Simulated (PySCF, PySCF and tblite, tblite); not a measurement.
# C5H11NSe: a path driven as rotation about a bond, and NMR exchange

How fast is rotation about a bond in C5H11NSe (`CC(C)N(C)C=[Se]`), and when do the exchanging lines merge?

Programs: PySCF 2.14.0 with density-fitted response routines of our own, and tblite 0.8.0. All values are computed, except where a source is named. Atoms count from 0 throughout.

## 1. The starting structure

18 atoms, charge 0, multiplicity 1; geometry from: force field or distance geometry start.

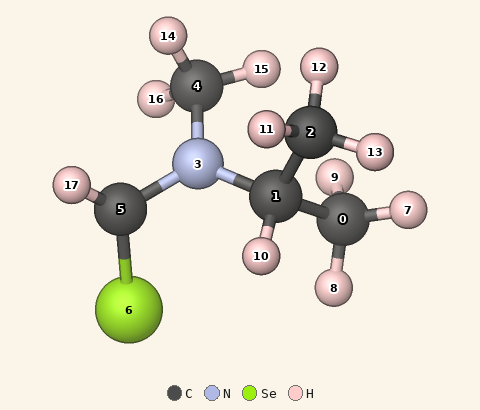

The starting geometry (carbon dark grey, nitrogen light blue, selenium green, hydrogen pink), atoms numbered.

## 2. GFN2-xTB relaxation, start minimum

Job settings and geometry (Å):

```
{"job": {"xc": "GFN2-xTB", "basis": "xTB", "kind": "relax"}, "charge": 0, "multiplicity": 1}
C      1.637100     0.400200    -0.552600
C      0.558900    -0.449100     0.082300
C      0.626100    -0.363300     1.605100
N     -0.770900    -0.140800    -0.346600
C     -1.348700     1.166600    -0.134600
C     -1.527100    -1.185100    -0.973100
Se    -0.730900    -1.439200    -2.617200
H      2.491400     0.540900     0.137200
H      1.978800    -0.140200    -1.455400
H      1.203800     1.380100    -0.785500
H      0.788700    -1.510500    -0.182800
H      0.007800    -1.179500     2.044900
H      0.272800     0.656400     1.969700
H      1.669600    -0.452100     1.940600
H     -2.086100     1.046400     0.701400
H     -0.569900     1.883600     0.131000
H     -1.847600     1.453200    -1.073600
H     -2.362600    -1.661300    -0.502400
```

Run with:

```sh
> OMP_NUM_THREADS=1 python ens_run.py task.json out
```

The driver reads the study from task.json and runs its stages one after another.

Standard output:

```text
step      E/eV     max force
  0    -608.29371    3.899
  1    -608.59905    1.320
  2    -608.73397    1.344
  3    -608.89982    1.114
  4    -608.99453    0.776
  5    -609.05669    0.747
  6    -609.10722    0.843
  7    -609.15603    0.734
  8    -609.19912    0.655
  9    -609.26104    0.736
 10    -609.33810    0.856
 11    -609.43113    1.048
 12    -609.52611    0.881
 13    -609.59465    0.781
 14    -609.67022    0.608
 15    -609.74568    0.844
 16    -609.79843    0.727
 17    -609.84807    0.591
 18    -609.87573    0.423
 19    -609.89736    0.360
 20    -609.92845    0.465
 21    -609.95030    0.352
 22    -609.96473    0.278
 23    -609.97445    0.232
 24    -609.98354    0.242
 25    -609.98980    0.200
 26    -609.99404    0.116
 27    -609.99648    0.108
 28    -609.99862    0.116
 29    -610.00033    0.108
 30    -610.00184    0.075
 31    -610.00282    0.079
 32    -610.00379    0.080
 33    -610.00505    0.095
 34    -610.00675    0.091
 35    -610.00874    0.113
 36    -610.01100    0.119
 37    -610.01366    0.129
 38    -610.01685    0.117
 39    -610.02016    0.112
 40    -610.02270    0.107
 41    -610.02447    0.114
 42    -610.02636    0.115
 43    -610.02875    0.109
 44    -610.03120    0.107
 45    -610.03339    0.100
 46    -610.03546    0.127
 47    -610.03776    0.106
 48    -610.03988    0.176
 49    -610.04222    0.101
 50    -610.04386    0.080
 51    -610.04463    0.068
 52    -610.04560    0.067
 53    -610.04622    0.053
 54    -610.04670    0.043
 55    -610.04718    0.055
 56    -610.04771    0.049
 57    -610.04818    0.052
 58    -610.04851    0.045
 59    -610.04879    0.036
 60    -610.04908    0.042
 61    -610.04942    0.043
 62    -610.04968    0.033
 63    -610.04988    0.033
 64    -610.05009    0.032
 65    -610.05038    0.030
 66    -610.05068    0.036
 67    -610.05093    0.035
 68    -610.05116    0.037
 69    -610.05142    0.034
 70    -610.05172    0.033
 71    -610.05200    0.039
 72    -610.05227    0.046
 73    -610.05257    0.040
 74    -610.05298    0.047
 75    -610.05347    0.053
 76    -610.05396    0.052
 77    -610.05443    0.054
 78    -610.05489    0.051
 79    -610.05537    0.049
 80    -610.05582    0.052
 81    -610.05617    0.046
 82    -610.05633    0.037
 83    -610.05651    0.027
 84    -610.05661    0.018
 85    -610.05672    0.017
 86    -610.05676    0.013
 87    -610.05681    0.017
 88    -610.05685    0.016
 89    -610.05691    0.016
 90    -610.05696    0.018
 91    -610.05701    0.014
 92    -610.05705    0.015
 93    -610.05709    0.016
 94    -610.05715    0.021
 95    -610.05721    0.024
 96    -610.05730    0.022
 97    -610.05742    0.030
 98    -610.05757    0.036
 99    -610.05772    0.045
100    -610.05785    0.035
101    -610.05793    0.022
102    -610.05799    0.018
103    -610.05804    0.027
104    -610.05809    0.029
105    -610.05814    0.021
106    -610.05818    0.019
107    -610.05820    0.013
108    -610.05822    0.011
109    -610.05824    0.009
110    -610.05827    0.016
111    -610.05830    0.017
112    -610.05834    0.015
113    -610.05838    0.017
114    -610.05842    0.016
115    -610.05847    0.014
116    -610.05851    0.014
117    -610.05854    0.012
118    -610.05856    0.011
119    -610.05858    0.009
120    -610.05859    0.006
121    -610.05859    0.005
122    -610.05860    0.005
123    -610.05860    0.005
124    -610.05861    0.005
125    -610.05861    0.006
126    -610.05862    0.006
127    -610.05863    0.008
128    -610.05864    0.009
129    -610.05866    0.010
130    -610.05868    0.009
131    -610.05869    0.008
132    -610.05870    0.006
133    -610.05870    0.005
134    -610.05871    0.005
135    -610.05871    0.005
136    -610.05872    0.005
137    -610.05872    0.007
138    -610.05873    0.007
139    -610.05874    0.007
140    -610.05875    0.008
141    -610.05877    0.008
142    -610.05879    0.010
143    -610.05882    0.012
144    -610.05886    0.012
145    -610.05889    0.013
146    -610.05893    0.015
147    -610.05896    0.018
148    -610.05898    0.015
149    -610.05901    0.013
150    -610.05903    0.013
151    -610.05905    0.009
152    -610.05908    0.012
153    -610.05910    0.017
154    -610.05913    0.016
155    -610.05916    0.013
156    -610.05918    0.008
157    -610.05919    0.006
158    -610.05919    0.007
159    -610.05920    0.008
160    -610.05921    0.005
161    -610.05921    0.005
162    -610.05921    0.006
163    -610.05922    0.004
164    -610.05922    0.003
```

Relaxing gained 1.766 eV and moved the atoms by 0.58 Å on average (rms).

## 3. Relaxed scan, rotation

Job settings and geometry (Å):

```
{"job": {"xc": "GFN2-xTB", "basis": "xTB", "coordinate": [["t", [0, 1, 3, 4], 0.16666666666666666], ["t", [0, 1, 3, 5], 0.16666666666666666], ["t", [2, 1, 3, 4], 0.16666666666666666], ["t", [2, 1, 3, 5], 0.16666666666666666], ["t", [10, 1, 3, 4], 0.16666666666666666], ["t", [10, 1, 3, 5], 0.16666666666666666]], "kind": "drive"}, "charge": 0, "multiplicity": 1}
C      1.617297     0.408912    -0.582660
C      0.578721    -0.451407     0.134929
C      0.627716    -0.255882     1.645803
N     -0.750155    -0.190357    -0.402949
C     -1.452241     0.981664     0.059347
C     -1.275525    -0.966833    -1.336398
Se    -0.562951    -2.417860    -2.087407
H      2.612970     0.138997    -0.243354
H      1.561567     0.238888    -1.655329
H      1.460651     1.467154    -0.383999
H      0.790065    -1.503070    -0.088197
H     -0.162574    -0.823198     2.132118
H      0.535556     0.792631     1.918974
H      1.582365    -0.618904     2.016706
H     -1.809189     0.841623     1.082215
H     -0.791011     1.848640     0.034020
H     -2.308721     1.179103    -0.582351
H     -2.263299    -0.663782    -1.673124
```

Standard output:

```text
point  coordinate     E/eV
  0     25.700     -610.05063
  1     40.700     -610.04325
  2     55.700     -610.05526
  3     70.100     -610.01520
  4     84.700     -609.91956
  5     99.800     -609.80450
  6    115.300     -609.71200
  7    130.900     -609.69842
```

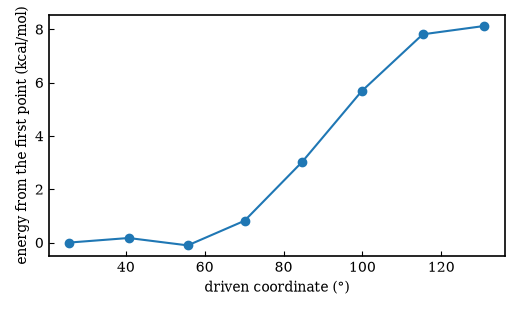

Energy along the scan.

## 4. Nudged elastic band, leg 1

The job, as its differences from that of step 3:

```diff
@@ -1,2 +1,2 @@
-{"job": {"xc": "GFN2-xTB", "basis": "xTB", "coordinate": [["t", [0, 1, 3, 4], 0.16666666666666666], ["t", [0, 1, 3, 5], 0.16666666666666666], ["t", [2, 1, 3, 4], 0.16666666666666666], ["t", [2, 1, 3, 5], 0.16666666666666666], ["t", [10, 1, 3, 4], 0.16666666666666666], ["t", [10, 1, 3, 5], 0.16666666666666666]], "kind": "drive"}, "charge": 0, "multiplicity": 1}
+{"job": {"xc": "GFN2-xTB", "basis": "xTB", "kind": "neb"}, "charge": 0, "multiplicity": 1}
 C      1.617297     0.408912    -0.582660
```

Standard output:

```text
image   E - E0 / eV
  0       0.0000
  1       0.0114
  2       0.0187
  3       0.0171
  4       0.0263
  5       0.0109
  6       0.0000
```

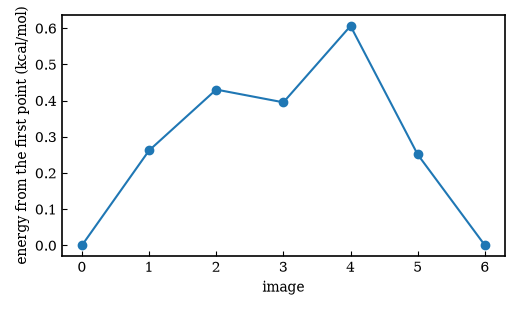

Energy along the band.

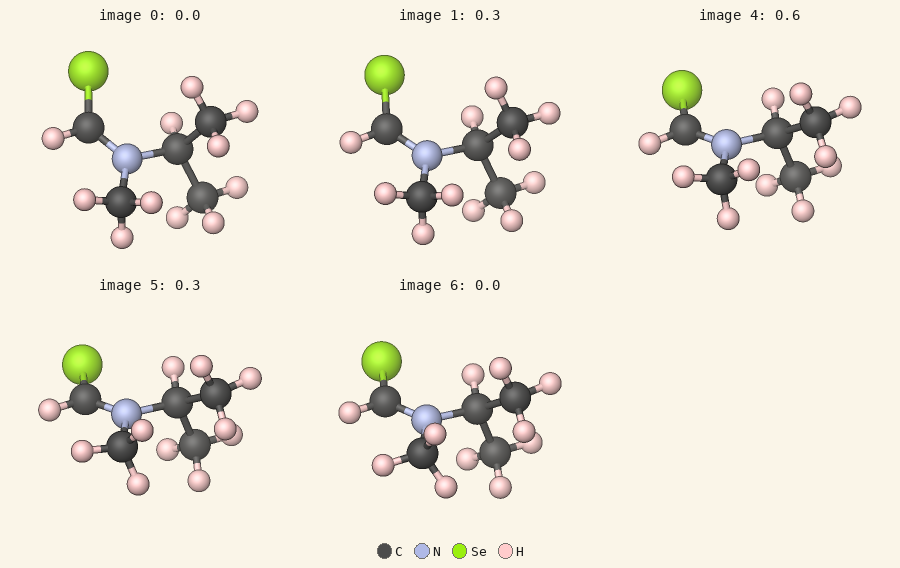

Images along the band, with energies in kcal/mol.

## 5. Saddle search, leg 1

Job settings and geometry (Å):

```
{"job": {"xc": "GFN2-xTB", "basis": "xTB", "kind": "saddle"}, "charge": 0, "multiplicity": 1}
C      1.610143     0.741692    -0.370228
C      0.647782    -0.383604    -0.010625
C      0.615176    -0.623408     1.498212
N     -0.705136    -0.148596    -0.503113
C     -1.295499     1.154315    -0.313230
C     -1.454957    -1.155627    -0.922799
Se    -0.991534    -2.862181    -1.142687
H      2.623871     0.419385    -0.145519
H      1.557667     0.979852    -1.430228
H      1.411700     1.638589     0.211931
H      0.983599    -1.302751    -0.502858
H     -0.114237    -1.395099     1.733876
H      0.353337     0.288512     2.030772
H      1.590158    -0.956898     1.839775
H     -1.581076     1.306803     0.730609
H     -0.588568     1.930483    -0.601070
H     -2.183973     1.250426    -0.934421
H     -2.478454    -0.881893    -1.168398
```

Standard output:

```text
step      E/eV     max force
  0    -610.03293   0.0548
  1    -610.04003   0.0454
  2    -610.04179   0.1115
  3    -610.04153   0.0212
  4    -610.04253   0.0307
  5    -610.04351   0.0352
  6    -610.04454   0.0225
  7    -610.04586   0.0468
  8    -610.04514   0.0110
  9    -610.04595   0.0162
 10    -610.04677   0.0202
 11    -610.04761   0.0141
 12    -610.04910   0.0313
 13    -610.04930   0.1143
 14    -610.04926   0.0114
 15    -610.04960   0.0201
 16    -610.05010   0.0209
 17    -610.05059   0.0272
 18    -610.05083   0.0520
 19    -610.05110   0.0544
 20    -610.05131   0.0264
 21    -610.05128   0.0129
 22    -610.05119   0.0199
 23    -610.05122   0.0032
lowest wavenumbers (cm-1): -53.3 51.4 159.3 169.6 195.0 231.7
```

Point group Cs; 1 imaginary mode, 53i cm⁻¹, carried by H15, H14, C0, C2. Steps downhill from it reached both ends.

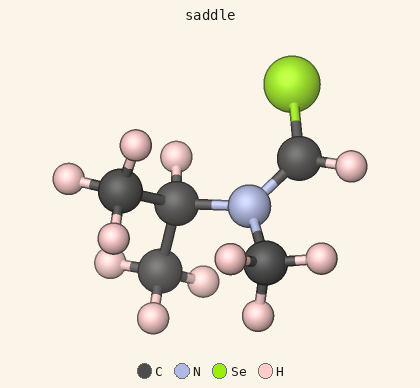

The saddle point.

## 6. Nudged elastic band, leg 2

Job settings and geometry (Å):

```
{"job": {"xc": "GFN2-xTB", "basis": "xTB", "kind": "neb"}, "charge": 0, "multiplicity": 1}
C      1.585500     0.736451    -0.339659
C      0.631264    -0.394896     0.024675
C      0.593307    -0.644613     1.531349
N     -0.714573    -0.152769    -0.478908
C     -1.274884     1.166248    -0.315703
C     -1.430163    -1.127696    -1.015154
Se    -0.959365    -2.829395    -1.259613
H      2.599668     0.434519    -0.092931
H      1.544258     0.944377    -1.406399
H      1.360207     1.646413     0.211353
H      0.973664    -1.312224    -0.466932
H     -0.088057    -1.462699     1.753471
H      0.268407     0.242247     2.071583
H      1.584189    -0.917759     1.882068
H     -1.112594     1.518649     0.703498
H     -0.812325     1.872215    -1.009234
H     -2.345724     1.142058    -0.508492
H     -2.425119    -0.833238    -1.337956
```

Standard output:

```text
image   E - E0 / eV
  0       0.0000
  1       0.1102
  2       0.3168
  3       0.3546
  4       0.2501
  5       0.1604
  6       0.0974
```

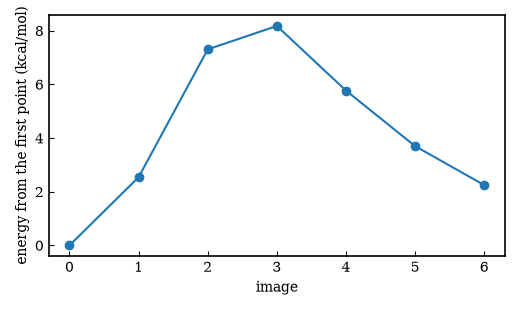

Energy along the band.

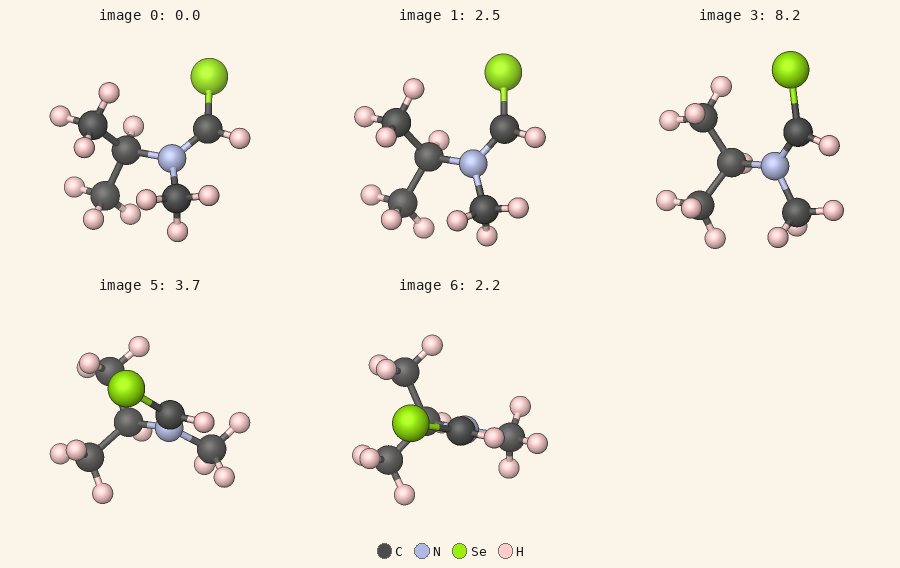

Images along the band, with energies in kcal/mol.

## 7. Saddle search, leg 2

Job settings and geometry (Å):

```
{"job": {"xc": "GFN2-xTB", "basis": "xTB", "kind": "saddle"}, "charge": 0, "multiplicity": 1}
C      1.288146     1.089824     0.359467
C      0.667743    -0.247425    -0.064937
C      0.963114    -1.275264     1.017447
N     -0.759302    -0.071257    -0.364058
C     -1.043254     1.084408    -1.194810
C     -1.773865    -0.876958    -0.077692
Se    -1.931987    -2.469165     0.710147
H      2.318811     0.919564     0.657954
H      1.297378     1.821455    -0.442814
H      0.752057     1.500348     1.212117
H      1.147392    -0.573484    -1.001497
H      0.721994    -2.282128     0.696631
H      0.404275    -1.050578     1.922278
H      2.024476    -1.243839     1.250563
H     -1.007817     2.005676    -0.610182
H     -0.313170     1.146951    -2.003214
H     -2.033799     0.997746    -1.636352
H     -2.722190    -0.475872    -0.431050
```

Standard output:

```text
step      E/eV     max force
  0    -609.70463   0.0338
  1    -609.69993   0.0416
  2    -609.69700   0.0824
  3    -609.69865   0.0117
  4    -609.69736   0.0245
  5    -609.69668   0.0255
  6    -609.69662   0.0046
  7    -609.69662   0.0000
lowest wavenumbers (cm-1): -60.6 144.1 167.6 211.3 238.1 248.5
```

Point group C1; 1 imaginary mode, 61i cm⁻¹, carried by C0, C2. Steps downhill from it reached both ends.

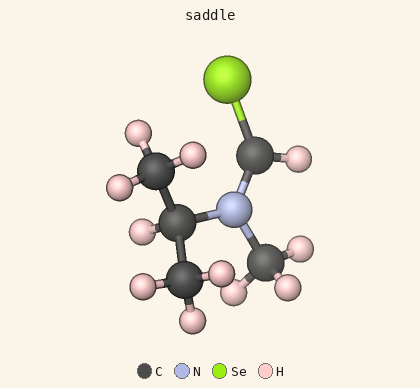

The saddle point.

## 8. Shieldings, start: PBE/pcSseg-1 in chloroform

Job settings and geometry (Å):

```
{"job": {"kind": "nmr", "xc": "PBE", "basis": "pcSseg-1", "solvent": "chloroform", "pop": false}, "charge": 0, "multiplicity": 1}
C      1.617297     0.408912    -0.582660
C      0.578721    -0.451407     0.134929
C      0.627716    -0.255882     1.645803
N     -0.750155    -0.190357    -0.402949
C     -1.452241     0.981664     0.059347
C     -1.275525    -0.966833    -1.336398
Se    -0.562951    -2.417860    -2.087407
H      2.612970     0.138997    -0.243354
H      1.561567     0.238888    -1.655329
H      1.460651     1.467154    -0.383999
H      0.790065    -1.503070    -0.088197
H     -0.162574    -0.823198     2.132118
H      0.535556     0.792631     1.918974
H      1.582365    -0.618904     2.016706
H     -1.809189     0.841623     1.082215
H     -0.791011     1.848640     0.034020
H     -2.308721     1.179103    -0.582351
H     -2.263299    -0.663782    -1.673124
```

Standard output:

```text
coarse grid: 65544 points
cycle   1  E = -2652.3950196215  dE = -4.333e-01  |g| = 9.141e-01  |ddm| = 3.824e+00
cycle   2  E = -2652.3140067487  dE =  8.101e-02  |g| = 8.762e-01  |ddm| = 1.278e+00
cycle   3  E = -2652.4398494407  dE = -1.258e-01  |g| = 4.532e-01  |ddm| = 1.056e+00
cycle   4  E = -2652.4785900838  dE = -3.874e-02  |g| = 1.812e-01  |ddm| = 5.459e-01
cycle   5  E = -2652.4865090858  dE = -7.919e-03  |g| = 4.528e-02  |ddm| = 2.452e-01
cycle   6  E = -2652.4871275179  dE = -6.184e-04  |g| = 9.389e-03  |ddm| = 6.674e-02
cycle   7  E = -2652.4871436895  dE = -1.617e-05  |g| = 4.554e-03  |ddm| = 1.034e-02
cycle   8  E = -2652.4871491016  dE = -5.412e-06  |g| = 1.649e-03  |ddm| = 5.713e-03
final grid: 139200 points
cycle   9  E = -2652.4872372239  dE =  1.606e-06  |g| = 3.211e-03  |ddm| = 5.339e-03
cycle  10  E = -2652.4872275425  dE =  9.681e-06  |g| = 6.971e-03  |ddm| = 9.175e-03
cycle  11  E = -2652.4872393902  dE = -1.185e-05  |g| = 8.819e-04  |ddm| = 6.846e-03
cycle  12  E = -2652.4872395780  dE = -1.877e-07  |g| = 2.205e-04  |ddm| = 9.415e-04
cycle  13  E = -2652.4872395894  dE = -1.142e-08  |g| = 2.058e-05  |ddm| = 2.216e-04
cycle  14  E = -2652.4872395895  dE = -1.087e-10  |g| = 6.305e-06  |ddm| = 2.778e-05
converged SCF energy = -2652.4872395895

GIAO shielding tensors (ppm)
atom      isotropic    diamagn.    paramagn.     s11        s22        s33       span
  0 C      164.572     248.134     -83.561    143.242    163.184    187.291     44.049
  1 C      130.088     247.237    -117.149     99.858    136.589    153.817     53.959
  2 C      161.669     248.609     -86.940    148.434    153.186    183.386     34.952
  3 N       52.199     331.097    -278.898   -110.935     99.531    168.001    278.936
  4 C      141.780     248.041    -106.262    116.312    128.417    180.609     64.297
  5 C      -14.804     251.340    -266.144   -156.913     10.483    102.017    258.930
  6 Se    1138.021    3001.029   -1863.008    290.864   1130.784   1992.415   1701.550
  7 H       30.644      30.002       0.642     26.758     27.732     37.442     10.684
  8 H       30.271      30.754      -0.483     24.630     30.236     35.946     11.316
  9 H       30.415      31.289      -0.874     26.269     29.530     35.447      9.178
 10 H       25.681      32.137      -6.456     19.702     24.814     32.527     12.824
 11 H       30.368      30.860      -0.492     26.245     27.721     37.137     10.892
 12 H       30.223      31.541      -1.318     26.734     29.137     34.798      8.064
 13 H       30.263      29.779       0.484     26.077     27.840     36.873     10.796
 14 H       28.212      30.325      -2.113     23.732     26.754     34.149     10.417
 15 H       28.194      31.197      -3.003     23.562     27.450     33.571     10.009
 16 H       28.369      30.164      -1.795     24.634     27.390     33.084      8.450
 17 H       22.036      29.937      -7.901     16.697     18.023     31.388     14.691
```

It took 19 s on 1 thread of AMD EPYC 9R45, shared host; peak memory 0.92 GiB.

Key values: HOMO -4.63 eV, LUMO -1.72 eV; dipole 6.62 D.

[end of part 1 of 3]
